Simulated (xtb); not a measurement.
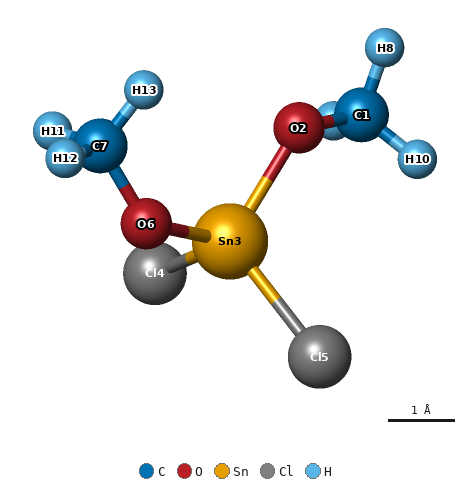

*The input geometry (ball-and-stick view, seen at a tilt; atoms are numbered from 1 in the order of the input). Sticks mark near contacts.*

Frequency calculation of C2H6Cl2O2Sn (part 1 of 2)

- system: C2H6Cl2O2Sn, SMILES C[O][Sn]([Cl])([Cl])[O]C
- method: GFN2-xTB (xtb 6.7.1)

The geometry was optimised with GFN2-xTB.

**Log**
```
* xtb version 6.7.1
   ID    Z sym.   atoms
    1    6 c      1, 7
    2    8 o      2, 6
    3   50 sn     3
    4   17 cl     4, 5
    5    1 h      8-13

           -------------------------------------------------
          |                Calculation Setup                |
           -------------------------------------------------

          program call               : xtb mol.coord --hess --input xcontrol -P 1
          coordinate file            : mol.coord
          omp threads                :                     1

           -------------------------------------------------
          |                 G F N 2 - x T B                 |
           -------------------------------------------------

      * Hamiltonian:
        H0-scaling (s, p, d)           1.850000    2.230000    2.230000
        zeta-weighting                 0.500000
      * Dispersion:
        s8                             2.700000
        a1                             0.520000
        a2                             5.000000
        s9                             5.000000
      * Repulsion:
        kExp                           1.500000    1.000000
        rExp                           1.000000
      * Coulomb:
        alpha                          2.000000
        third order                    shell-resolved
        anisotropic                    true
        a3                             3.000000
        a5                             4.000000
        cn-shift                       1.200000
        cn-exp                         4.000000
        max-rad                        5.000000

          ...................................................
          :                      SETUP                      :
          :.................................................:
          :  # basis functions                  52          :
          :  # atomic orbitals                  49          :
          :  # shells                           23          :
          :  # electrons                        44          :
          :  max. iterations                   250          :
          :  Hamiltonian                  GFN2-xTB          :
          :  restarted?                      false          :
          :  GBSA solvation                  false          :
          :  PC potential                    false          :
          :  electronic temp.          300.0000000     K    :
          :  accuracy                    1.0000000          :
          :  -> integral cutoff          0.2500000E+02      :
          :  -> integral neglect         0.1000000E-07      :
          :  -> SCF convergence          0.1000000E-05 Eh   :
          :  -> wf. convergence          0.1000000E-03 e    :
          :  Broyden damping             0.4000000          :
          :  net charge                          0          :
          :  unpaired electrons                  0          :
          ...................................................

 iter      E             dE          RMSdq      gap      omega  full diag
   1    -25.0120744 -0.250121E+02  0.103E+01    2.10       0.0  T
   2    -23.8890921  0.112298E+01  0.102E+01    6.04       1.0  T
   3    -26.8471594 -0.295807E+01  0.398E+00    2.45       1.0  T
   4    -26.8322861  0.148734E-01  0.212E+00    2.47       1.0  T
   5    -26.8384769 -0.619082E-02  0.716E-01    2.37       1.0  T
   6    -26.8501802 -0.117033E-01  0.292E-01    2.48       1.0  T
   7    -26.8498112  0.368958E-03  0.232E-01    2.48       1.0  T
   8    -26.8505476 -0.736370E-03  0.796E-02    2.46       1.0  T
   9    -26.8505316  0.160463E-04  0.817E-02    2.46       1.0  T
  10    -26.8505448 -0.132556E-04  0.456E-02    2.46       1.0  T
  11    -26.8505557 -0.108660E-04  0.388E-02    2.46       1.0  T
  12    -26.8505648 -0.913782E-05  0.825E-03    2.45       3.4  T
  13    -26.8505648 -0.227296E-07  0.577E-03    2.45       4.8  T
  14    -26.8505651 -0.259479E-06  0.134E-03    2.45      20.6  T
  15    -26.8505651  0.399385E-07  0.212E-03    2.45      13.1  T
  16    -26.8505651 -0.483682E-07  0.120E-03    2.45      23.1  T
  17    -26.8505651 -0.774158E-08  0.131E-04    2.45     212.0  T
  18    -26.8505651 -0.728733E-10  0.913E-05    2.45     303.8  T

   *** convergence criteria satisfied after 18 iterations ***

         #    Occupation            Energy/Eh            Energy/eV
      -------------------------------------------------------------
         1        2.0000           -1.0679358             -29.0600
       ...           ...                  ...                  ...
        16        2.0000           -0.4622839             -12.5794
        17        2.0000           -0.4564790             -12.4214
        18        2.0000           -0.4504421             -12.2572
        19        2.0000           -0.4484796             -12.2038
        20        2.0000           -0.4389808             -11.9453
        21        2.0000           -0.4366589             -11.8821
        22        2.0000           -0.4356203             -11.8538 (HOMO)
        23                         -0.3454316              -9.3997 (LUMO)
        24                         -0.1061420              -2.8883
        25                         -0.1035176              -2.8169
        26                         -0.1026858              -2.7942
        27                         -0.0511529              -1.3919
       ...                                ...                  ...
        49                          0.6015082              16.3679
      -------------------------------------------------------------
                  HL-Gap            0.0901887 Eh            2.4542 eV
             Fermi-level           -0.3905259 Eh          -10.6268 eV

 SCC (total)                   0 d,  0 h,  0 min,  0.014 sec
 SCC setup                      ...        0 min,  0.000 sec (  0.535%)
 Dispersion                     ...        0 min,  0.000 sec (  0.335%)
 classical contributions        ...        0 min,  0.000 sec (  0.131%)
 integral evaluation            ...        0 min,  0.002 sec ( 13.670%)
 iterations                     ...        0 min,  0.008 sec ( 59.667%)
 molecular gradient             ...        0 min,  0.003 sec ( 25.076%)
 printout                       ...        0 min,  0.000 sec (  0.527%)

         :::::::::::::::::::::::::::::::::::::::::::::::::::::
         ::                     SUMMARY                     ::
         :::::::::::::::::::::::::::::::::::::::::::::::::::::
         :: total energy             -26.730275850080 Eh    ::
         :: gradient norm              0.000045492625 Eh/a0 ::
         :: HOMO-LUMO gap              2.454159978846 eV    ::
         ::.................................................::
         :: SCC energy               -26.850508231882 Eh    ::
         :: -> isotropic ES            0.025898789259 Eh    ::
         :: -> anisotropic ES         -0.001750805501 Eh    ::
         :: -> anisotropic XC          0.000872979746 Eh    ::
         :: -> dispersion             -0.010356927790 Eh    ::
         :: repulsion energy           0.120232381802 Eh    ::
         :: add. restraining           0.000000000000 Eh    ::
         :: total charge              -0.000000000000 e     ::
         :::::::::::::::::::::::::::::::::::::::::::::::::::::

           -------------------------------------------------
          |                Numerical Hessian                |
           -------------------------------------------------
step length          :   0.00500
SCC accuracy         :   3.00000
Hessian scale factor :   1.00000
frozen atoms in %    :   0.00000    0
RMS gradient         :   0.00005
estimated CPU  time      0.01 min

writing file <hessian>.

 projected vibrational frequencies (cm⁻¹)
eigval :       -0.00    -0.00     0.00     0.00     0.00     0.00
eigval :       28.49    30.36    59.81    71.89    87.22    90.56
eigval :       92.34   152.54   159.95   196.61   254.52   266.40
eigval :      329.91   357.41   394.84  1018.74  1032.74  1120.47
eigval :     1124.63  1135.81  1141.35  1393.94  1402.41  1445.91
eigval :     1452.74  1468.14  1476.04  2938.33  2939.22  2941.56
eigval :     2946.38  2952.83  2954.92
           -------------------------------------------------
          |                Property Printout                |
           -------------------------------------------------

    * Orbital Energies and Occupations

         #    Occupation            Energy/Eh            Energy/eV
      -------------------------------------------------------------
         1        2.0000           -1.0679359             -29.0600
       ...           ...                  ...                  ...
        10        2.0000           -0.5455486             -14.8451
        11        2.0000           -0.5432303             -14.7820
        12        2.0000           -0.5394043             -14.6779
        13        2.0000           -0.5319672             -14.4756
        14        2.0000           -0.4810540             -13.0901
        15        2.0000           -0.4684961             -12.7484
        16        2.0000           -0.4622840             -12.5794
        17        2.0000           -0.4564790             -12.4214
        18        2.0000           -0.4504421             -12.2572
        19        2.0000           -0.4484796             -12.2038
        20        2.0000           -0.4389808             -11.9453
        21        2.0000           -0.4366587             -11.8821
        22        2.0000           -0.4356201             -11.8538 (HOMO)
        23                         -0.3454316              -9.3997 (LUMO)
        24                         -0.1061430              -2.8883
        25                         -0.1035184              -2.8169
        26                         -0.1026866              -2.7942
        27                         -0.0511542              -1.3920
        28                         -0.0362353              -0.9860
        29                         -0.0007731              -0.0210
        30                          0.0001092               0.0030
        31                          0.0006174               0.0168
        32                          0.0017472               0.0475
        33                          0.0029576               0.0805
       ...                                ...                  ...
        49                          0.6015067              16.3678
      -------------------------------------------------------------
                  HL-Gap            0.0901886 Eh            2.4542 eV
             Fermi-level           -0.3905259 Eh          -10.6267 eV

     #   Z          covCN         q      C6AA      α(0)
     1   6 c        3.686     0.050    19.925     6.390
     2   8 o        1.612    -0.377    20.439     6.102
     3  50 sn       3.275     0.526   330.075    34.304
     4  17 cl       0.808    -0.117   102.689    15.502
     5  17 cl       0.809    -0.088   101.797    15.434
     6   8 o        1.616    -0.363    20.170     6.062
     7   6 c        3.692     0.049    19.931     6.388
     8   1 h        0.924     0.075     2.033     2.230
     9   1 h        0.924     0.038     2.479     2.462
    10   1 h        0.924     0.036     2.508     2.477
    11   1 h        0.924     0.044     2.397     2.421
    12   1 h        0.924     0.078     2.001     2.212
    13   1 h        0.924     0.051     2.303     2.373

 Mol. C6AA /au·bohr⁶  :       4225.063010
 Mol. C8AA /au·bohr⁸  :     203630.589537
 Mol. α(0) /au        :        104.357011

Wiberg/Mayer (AO) data.
largest (>0.10) Wiberg bond orders for each atom

 ---------------------------------------------------------------------------
     #   Z sym  total        # sym  WBO       # sym  WBO       # sym  WBO
```

The xtb run behind this (13 atoms in its input) took 0.64 s of wall time on one thread of Intel Xeon at 2.6 GHz (Ice Lake). Command: `xtb mol.coord --hess --input xcontrol -P 1 | tee run.log`. The host was shared, so the time is rough.
